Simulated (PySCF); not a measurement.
Geometry relaxation of C₂H₆Ge₂

System: C₂H₆Ge₂, SMILES [GeH3][C]#[C][GeH3].
Method: PBE0-D3(BJ)/def2-SVP geometry optimisation, gas phase (PySCF 2.14.0).

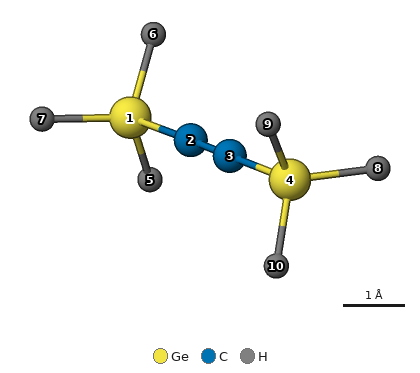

*The starting structure (ball-and-stick view, seen at a tilt; atoms are numbered from 1 in the order of the input). Sticks mark near contacts.*

Bond lengths as drawn: C–C 1.23 Å, C–Ge 1.84 to 1.92 Å and Ge–H 1.47 to 1.50 Å.

Results in brief:

| quantity | value |
| --- | --- |
| outcome | converged |
| total energy | −4232.548467 hartree |
| dipole moment | 0.00 D |
| point group | D3 |
| hardware | 1 CPU thread, shared host |
| wall time | 54 s |
| peak memory | 0.49 GiB |

The input:
```
{"job": {"xc": "PBE0", "basis": "def2-SVP", "d3": "d3bj", "grid": 1, "shake": 0.01, "kind": "geom"}, "charge": 0, "multiplicity": 1}
Ge     2.503970    -0.213980     0.221020
C      0.599400    -0.026300     0.038230
C     -0.618480     0.067720    -0.078440
Ge    -2.449160     0.192570    -0.225450
H      2.808750    -1.626150     0.465290
H      2.935700     0.660190     1.355410
H      3.144820     0.261240    -1.045220
H     -3.072990    -0.127850     1.096140
H     -2.855650     1.580890    -0.609090
H     -2.945930    -0.789260    -1.238930
```

The first line tells a small driver script what to run in PySCF; the rest is the geometry in Å.

Launch command:
```bash
OMP_NUM_THREADS=1 python <driver script> task.json out
```

What the program printed:
```
step   0  E = -4232.54219792  max force = 0.034322
step   1  E = -4232.54794142  max force = 0.007665
step   2  E = -4232.54843496  max force = 0.001136
step   3  E = -4232.54844767  max force = 0.000856
step   4  E = -4232.54845839  max force = 0.000622
step   5  E = -4232.54846444  max force = 0.000631
step   6  E = -4232.54846688  max force = 0.000265
optimisation converged
```

Trajectory as extended XYZ (Å, eV, eV/Å), 7 frames, from step=0 to step=6:
```
10
Properties=species:S:1:pos:R:3:forces:R:3 step=0 energy=-115173.33959
Ge    2.5040   -0.2140    0.2210   -1.1737   0.8216  -0.2441
C     0.5994   -0.0263    0.0382   -0.0837  -0.0506  -0.0370
C    -0.6185    0.0677   -0.0784    1.7649  -0.0947   0.1459
Ge   -2.4492    0.1926   -0.2255   -0.6994   0.0390   0.0076
H     2.8087   -1.6261    0.4653    0.3057  -1.3412   0.2646
H     2.9357    0.6602    1.3554    0.2433   0.3838   0.6075
H     3.1448    0.2612   -1.0452    0.3136   0.2068  -0.6455
H    -3.0730   -0.1278    1.0961   -0.3033  -0.1884   0.7267
H    -2.8556    1.5809   -0.6091   -0.1432   0.7139  -0.2557
H    -2.9459   -0.7893   -1.2389   -0.2241  -0.4902  -0.5700
10
Properties=species:S:1:pos:R:3:forces:R:3 step=1 energy=-115173.49588
Ge    2.3684   -0.2320    0.2310    0.0794  -0.2309   0.0410
C     0.4717   -0.1109    0.0902    0.2002   0.0177   0.0523
C    -0.7474   -0.0428    0.0396   -0.3942   0.0295  -0.0807
Ge   -2.6539    0.0742   -0.0874   -0.0019  -0.0065   0.0243
H     2.7264   -1.7260    0.4918   -0.0370   0.3684  -0.0607
H     2.8344    0.6485    1.4132   -0.0433  -0.1067  -0.1419
H     3.0147    0.2531   -1.0871   -0.0864  -0.0587   0.1581
H    -3.2792   -0.2619    1.2884    0.1128   0.0400  -0.1784
H    -3.0456    1.5130   -0.5006    0.0751  -0.1812   0.0485
H    -3.1552   -0.9336   -1.1498    0.0952   0.1283   0.1373
10
Properties=species:S:1:pos:R:3:forces:R:3 step=2 energy=-115173.50931
Ge    2.3572   -0.2361    0.2328   -0.0022  -0.0584   0.0035
C     0.4653   -0.1125    0.0940   -0.0301   0.0045   0.0459
C    -0.7548   -0.0426    0.0389    0.0118   0.0074  -0.0487
Ge   -2.6487    0.0742   -0.0876    0.0029   0.0004   0.0134
H     2.7296   -1.7058    0.4887    0.0069   0.0333  -0.0040
H     2.8249    0.6402    1.4030    0.0058   0.0084   0.0065
H     2.9908    0.2487   -1.0782    0.0013   0.0078  -0.0139
H    -3.2620   -0.2604    1.2795    0.0022  -0.0035   0.0080
H    -3.0303    1.5033   -0.4989    0.0004   0.0067  -0.0042
H    -3.1377   -0.9274   -1.1431    0.0011  -0.0066  -0.0065
10
Properties=species:S:1:pos:R:3:forces:R:3 step=3 energy=-115173.50966
Ge    2.3565   -0.2373    0.2337   -0.0070  -0.0042  -0.0089
C     0.4638   -0.1135    0.0973   -0.0001  -0.0066   0.0440
C    -0.7559   -0.0428    0.0385    0.0089   0.0077  -0.0413
Ge   -2.6492    0.0740   -0.0879   -0.0048   0.0002   0.0090
H     2.7359   -1.7033    0.4886    0.0043  -0.0021   0.0011
H     2.8262    0.6409    1.4023    0.0016   0.0042   0.0007
H     2.9852    0.2498   -1.0797   -0.0010   0.0035  -0.0040
H    -3.2611   -0.2611    1.2800    0.0001  -0.0015   0.0029
H    -3.0303    1.5033   -0.4997   -0.0012   0.0012  -0.0017
H    -3.1370   -0.9283   -1.1438   -0.0009  -0.0023  -0.0019
10
Properties=species:S:1:pos:R:3:forces:R:3 step=4 energy=-115173.50995
Ge    2.3560   -0.2376    0.2346    0.0014   0.0320  -0.0143
C     0.4629   -0.1154    0.1037    0.0061  -0.0147   0.0320
C    -0.7563   -0.0435    0.0377    0.0033   0.0069  -0.0267
Ge   -2.6497    0.0729   -0.0884   -0.0036  -0.0017   0.0040
H     2.7443   -1.7004    0.4883   -0.0013  -0.0186   0.0027
H     2.8286    0.6435    1.4005   -0.0011  -0.0008  -0.0036
H     2.9763    0.2528   -1.0822   -0.0010  -0.0020   0.0043
H    -3.2597   -0.2630    1.2804   -0.0009   0.0006  -0.0017
H    -3.0313    1.5022   -0.5009   -0.0013  -0.0028   0.0009
H    -3.1368   -0.9301   -1.1445   -0.0015   0.0012   0.0023
10
Properties=species:S:1:pos:R:3:forces:R:3 step=5 energy=-115173.51011
Ge    2.3561   -0.2357    0.2349    0.0040   0.0324  -0.0103
C     0.4624   -0.1171    0.1099    0.0066  -0.0129   0.0154
C    -0.7563   -0.0445    0.0366   -0.0018   0.0045  -0.0116
Ge   -2.6501    0.0709   -0.0887    0.0005  -0.0029   0.0009
H     2.7496   -1.6975    0.4878   -0.0037  -0.0151   0.0019
H     2.8315    0.6473    1.3983   -0.0019  -0.0021  -0.0035
H     2.9697    0.2562   -1.0846   -0.0005  -0.0039   0.0050
H    -3.2586   -0.2654    1.2807   -0.0011   0.0012  -0.0023
H    -3.0330    1.4998   -0.5013   -0.0010  -0.0029   0.0016
H    -3.1372   -0.9325   -1.1443   -0.0012   0.0016   0.0029
10
Properties=species:S:1:pos:R:3:forces:R:3 step=6 energy=-115173.51018
Ge    2.3565   -0.2326    0.2345    0.0032   0.0136  -0.0026
C     0.4624   -0.1179    0.1139    0.0026  -0.0046   0.0009
C    -0.7560   -0.0454    0.0357   -0.0026   0.0014  -0.0004
Ge   -2.6501    0.0685   -0.0885    0.0018  -0.0023  -0.0006
H     2.7513   -1.6947    0.4871   -0.0021  -0.0044   0.0006
H     2.8336    0.6512    1.3964   -0.0012  -0.0009  -0.0016
H     2.9663    0.2592   -1.0865   -0.0001  -0.0025   0.0019
H    -3.2575   -0.2681    1.2812   -0.0006   0.0007  -0.0008
H    -3.0346    1.4968   -0.5010   -0.0005  -0.0013   0.0009
H    -3.1378   -0.9352   -1.1436   -0.0004   0.0003   0.0016
```

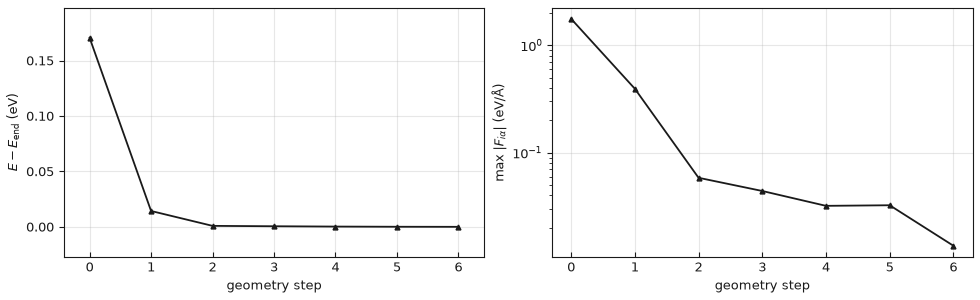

*Progress of the relaxation, step by step (steps are counted from 0).*

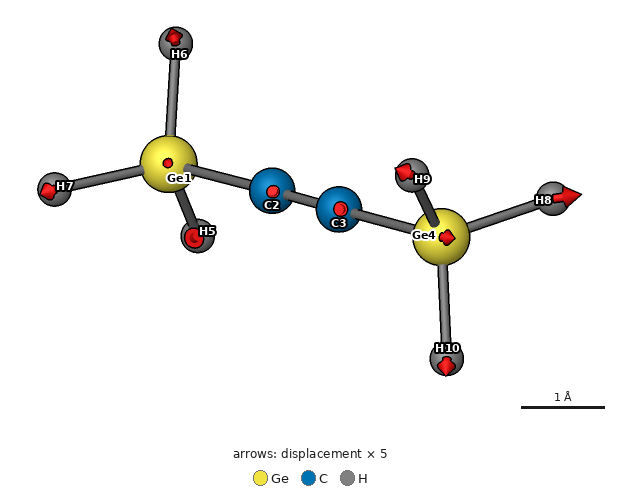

*The starting structure with the displacements as red arrows, magnified 5 times (ball-and-stick view, seen at a tilt). The two geometries are laid on each other by the best rigid fit.*

After 6 geometry steps the energy has fallen by 0.171 eV. Largest force component: 1.8 eV/Å at the start, 0.014 eV/Å at the end. The atom that moves furthest after the best rigid fit is H8 (0.074 Å). Largest moves by element: H 0.074 Å, Ge 0.043 Å, C 0.038 Å. Among the contacts that change: Ge1–H5 1.465 → 1.535 Å, C3–Ge4 1.841 → 1.902 Å, Ge1–H6 1.496 → 1.536 Å, Ge1–C2 1.923 → 1.901 Å. Among the angles that change: H5–Ge1–H6 112.1° → 110.1°. (Atoms are counted from 1 in the order of the input.)

Hardware: one thread of Arm Neoverse V1. The machine was shared with other jobs.
